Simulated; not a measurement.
**C3H9BSi (SMILES BC(=C)C[SiH3]): density, localisation and related maps**

```xyz
14

B    -1.3083    1.3796   -0.4132
C    -0.1603    0.7411    0.3336
C    -0.1488    0.7690    1.6608
C     0.9854    0.0376   -0.4546
Si    0.4680   -1.7870   -0.6837
H    -2.2150    1.9900    0.1727
H    -1.3889    1.3810   -1.6002
H     0.7314    0.3003    2.2070
H    -0.8842    1.2825    2.2969
H     1.0329    0.4877   -1.4318
H     1.8813    0.0956    0.0893
H     0.3585   -2.4046    0.6721
H     1.4725   -2.4281   -1.4513
H    -0.8375   -1.8739   -1.3687
```

These are results of SCF PBE0, Gaussian basis, not measurements.

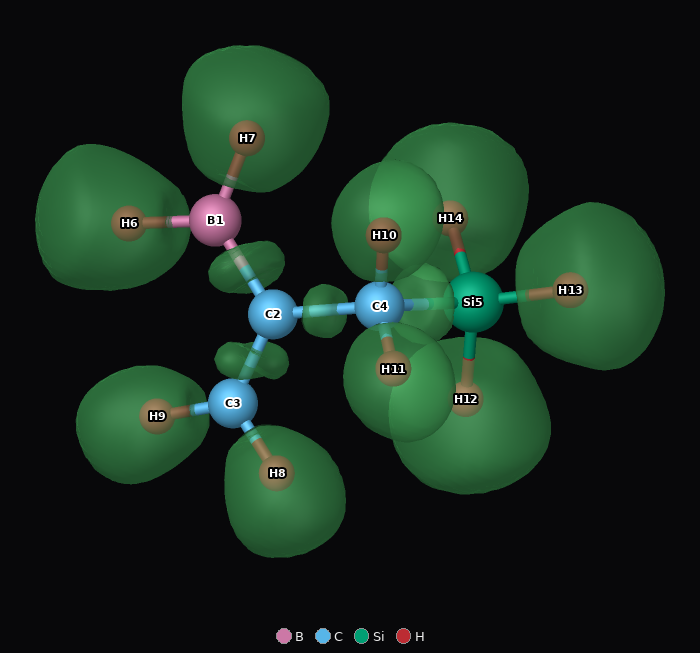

Figure 1. Isosurface of the electron localisation function at 0.85 (green), seen across its widest extent. Core shells and regions of very low density are left out.

Describe the localisation domains.

Answer. The surface consists of one region between bonded B–C atoms (shared pairs), two regions between bonded C–C atoms (shared pairs), one region between bonded C–Si atoms (shared pairs) and nine regions around hydrogen nuclei.


C–C (1.33 Å): the ELF peaks at about 0.95 between the atoms (a short, multiple covalent bond). C–B (1.51 Å): the ELF peaks at about 1 between the atoms (a covalent bond).

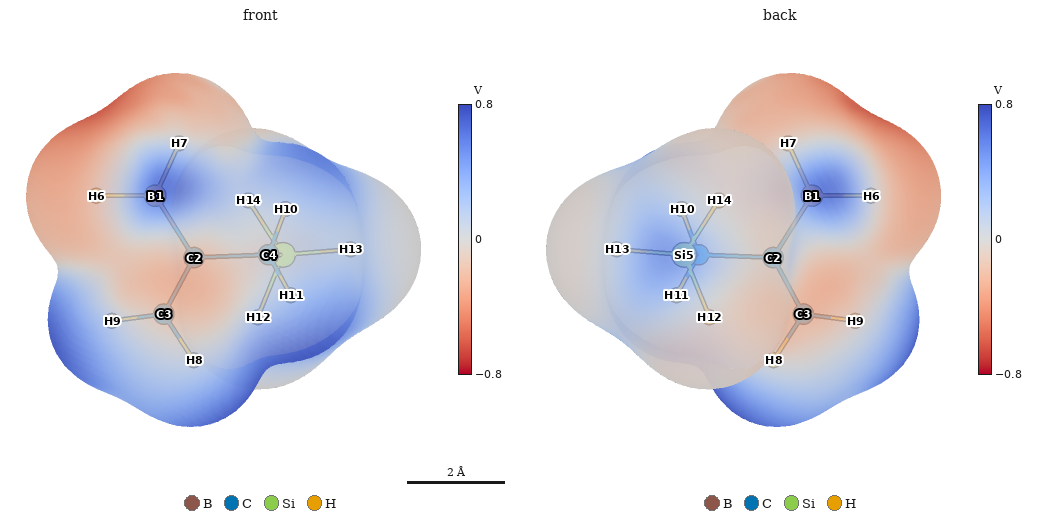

Figure 2. The electrostatic potential painted on the density surface at 0.001 e/bohr³, seen from the front and from behind; the colour scale runs from red (negative) to blue (positive).

Where is the surface potential most negative and most positive?

Answer. The most negative region (about −0.6 V) lies over H6, the most positive (about +0.7 V) over H8, H9 and H11.

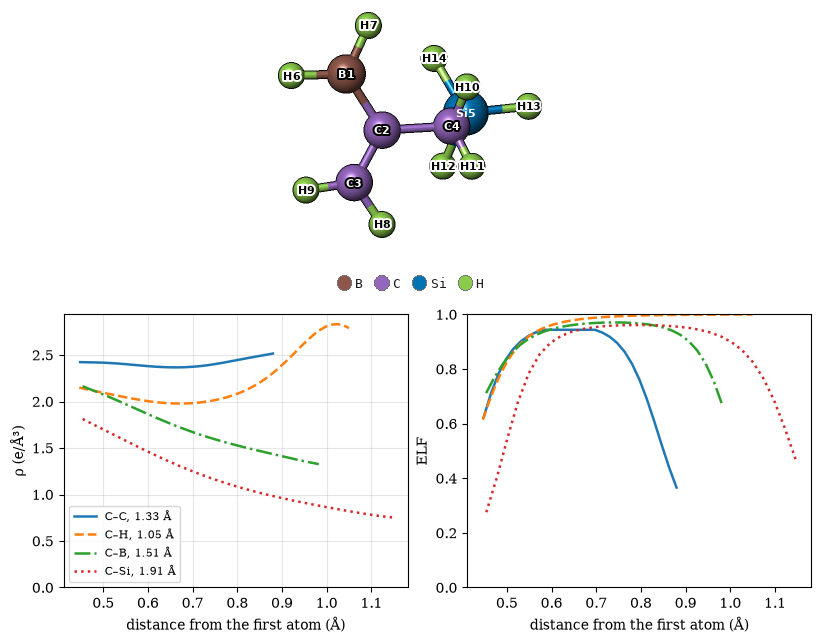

Figure 3. Electron density and electron localisation function along straight lines between neighbouring atoms. The curves leave out the atomic cores. The structure is drawn too.

What can be read from the curves?

Answer. C–C (1.33 Å): the density is about 2.4 e/Å³ at the midpoint; the ELF peaks at about 0.95 between the atoms; a multiple bond.
C–H (1.05 Å): the density is about 2.1 e/Å³ at the midpoint; the ELF climbs to about 1 towards the hydrogen, as it does in any bond to H (an ordinary covalent bond to hydrogen).
C–B (1.51 Å): ρ is about 1.6 e/Å³ halfway; the ELF peaks at about 1 between the atoms; localised, covalent bonding.
C–Si (1.91 Å): the density is about 0.91 e/Å³ at the midpoint; the ELF peaks at about 0.95 between the atoms (a shared electron pair).

Timing: the run behind this (14 atoms in its input) took 3.5 s of wall time on one thread of Arm Neoverse V2. The host was shared, so the time is rough. The program was a development build.
